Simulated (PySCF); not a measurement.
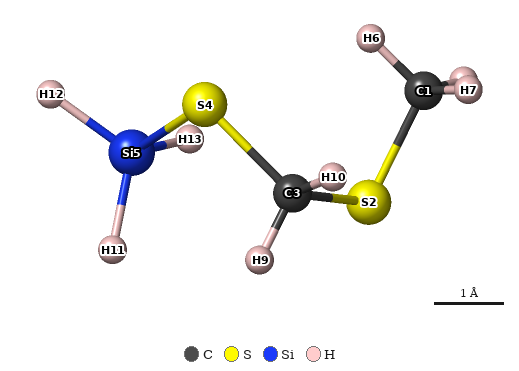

The input geometry (ball-and-stick view, seen at a tilt; atoms are numbered from 1 in the order of the input). Bond lengths as drawn: C–H 1.08 to 1.09 Å, C–S 1.81 to 1.82 Å, H–Si 1.45 to 1.46 Å and S–Si 2.15 Å.

Run report: C2H8S2Si, NMR shielding calculation

The run: NMR shielding calculation of C2H8S2Si, SMILES CSCS[SiH3]. Method and program: GIAO PBE0/pcSseg-1 NMR shielding, non-relativistic, gas phase (PySCF 2.14.0).

The geometry comes from this level: GFN2-xTB. Figures and captions count atoms from 1; the log counts them from 0 in places.

## Input
```
{"job": {"kind": "nmr", "xc": "PBE0", "basis": "pcSseg-1", "pop": false}, "charge": 0, "multiplicity": 1}
C     -2.069890    -0.801645    -0.153528
S     -0.779792    -0.294907    -1.321720
C     -0.182126     1.175258    -0.448003
S      0.592024     0.841439     1.166254
Si     2.234149    -0.405386     0.551120
H     -1.638037    -0.842547     0.843110
H     -2.889029    -0.088436    -0.187498
H     -2.410921    -1.784720    -0.458702
H      0.541659     1.653931    -1.102994
H     -1.020567     1.841645    -0.257587
H      2.887718     0.297155    -0.546003
H      3.025024    -0.479605     1.765828
H      1.705401    -1.695439     0.131992
```

The first line tells a small driver script what to run in PySCF; the rest is the geometry in Å.

Launch command:
```bash
OMP_NUM_THREADS=1 python <driver script> task.json out
```

## Output
```
coarse grid: 12008 points
cycle   1  E = -1166.2980531630  dE =  2.366e-01  |g| = 2.497e-01  |ddm| = 3.237e+00
cycle   2  E = -1166.3019474343  dE = -3.894e-03  |g| = 2.380e-01  |ddm| = 6.287e-01
cycle   3  E = -1166.3165712687  dE = -1.462e-02  |g| = 4.692e-02  |ddm| = 3.045e-01
cycle   4  E = -1166.3170558552  dE = -4.846e-04  |g| = 1.800e-02  |ddm| = 6.365e-02
cycle   5  E = -1166.3171372385  dE = -8.138e-05  |g| = 4.436e-03  |ddm| = 2.298e-02
cycle   6  E = -1166.3171420514  dE = -4.813e-06  |g| = 1.712e-03  |ddm| = 6.725e-03
final grid: 100816 points
cycle   7  E = -1166.3506488549  dE = -1.240e-05  |g| = 9.865e-03  |ddm| = 2.380e-02
cycle   8  E = -1166.3506285605  dE =  2.029e-05  |g| = 1.330e-02  |ddm| = 1.830e-02
cycle   9  E = -1166.3506718441  dE = -4.328e-05  |g| = 9.476e-04  |ddm| = 1.113e-02
cycle  10  E = -1166.3506720819  dE = -2.378e-07  |g| = 1.741e-04  |ddm| = 1.169e-03
cycle  11  E = -1166.3506720895  dE = -7.620e-09  |g| = 5.670e-05  |ddm| = 2.028e-04
cycle  12  E = -1166.3506720903  dE = -7.972e-10  |g| = 1.414e-05  |ddm| = 6.903e-05
```

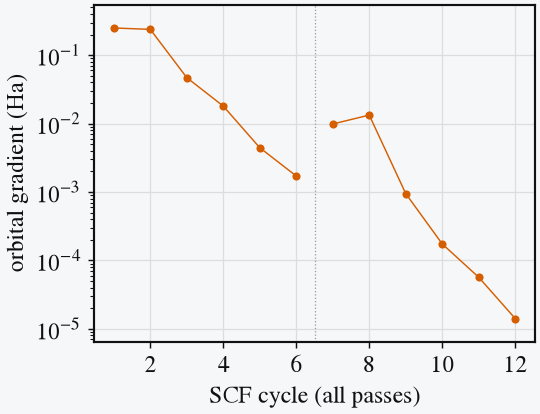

Convergence of the self-consistent field: orbital gradient against the SCF cycle. The dotted line marks the change from a coarse to the final integration grid. The first 6 cycles use a coarse grid, the final grid takes over at cycle 7, and the field converges after 12 cycles in all.

```
converged SCF energy = -1166.3506720903

GIAO shielding tensors (ppm)
atom      isotropic    diamagn.    paramagn.     s11        s22        s33       span
  0 C      169.378     251.606     -82.228    151.989    167.081    189.065     37.077
  1 S      532.808    1057.249    -524.441    411.204    470.376    716.845    305.641
  2 C      140.795     252.701    -111.907    108.504    155.425    158.456     49.952
  3 S      664.779    1058.252    -393.473    457.478    644.079    892.781    435.303
  4 Si     407.299     879.379    -472.080    363.549    406.248    452.101     88.552
  5 H       28.765      30.908      -2.142     22.822     30.028     33.446     10.624
  6 H       29.806      29.751       0.055     24.435     26.844     38.138     13.703
  7 H       29.909      29.504       0.405     24.835     26.690     38.202     13.367
  8 H       28.037      31.360      -3.323     20.987     27.948     35.175     14.187
  9 H       28.019      31.201      -3.182     20.628     27.873     35.557     14.929
 10 H       27.395      29.169      -1.774     23.784     25.033     33.367      9.583
 11 H       27.432      28.676      -1.244     23.973     24.894     33.428      9.455
 12 H       26.772      28.991      -2.219     22.110     26.667     31.539      9.429
```

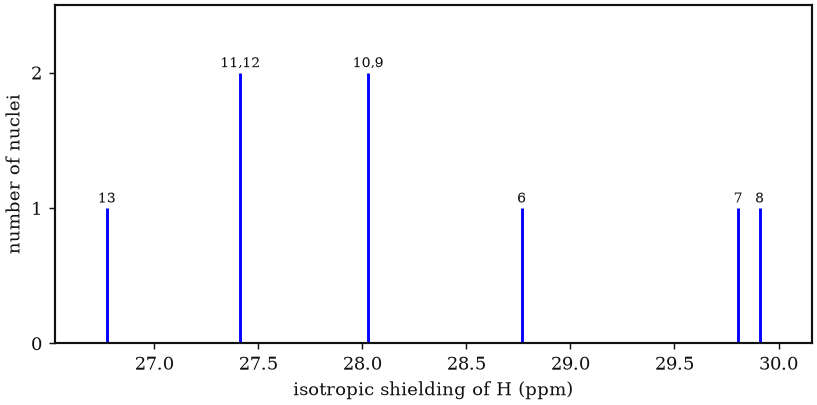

Isotropic shieldings of the hydrogen nuclei in this fixed geometry, labelled by atom number; shielding grows to the right, so chemical shift grows to the left. The least shielded is H13 (26.8 ppm), the most shielded H8 (29.9 ppm).

## Results in brief

- outcome: converged
- total energy: −1166.350672 hartree
- HOMO: −6.59 eV
- LUMO: 0.08 eV
- dipole moment: 0.40 D
- isotropic shielding, C: 140.8 to 169.4 ppm
- isotropic shielding, S: 532.8 to 664.8 ppm
- isotropic shielding, Si: 407.3 ppm
- isotropic shielding, H: 26.8 to 29.9 ppm
- hardware: 1 CPU thread, shared host
- wall time: 9.8 s
- peak memory: 0.73 GiB

## Notes

Settings chosen away from the usual ones: PBE0/pcSseg-1.

Hardware: one thread of Arm Neoverse V2. The machine was shared with other jobs.
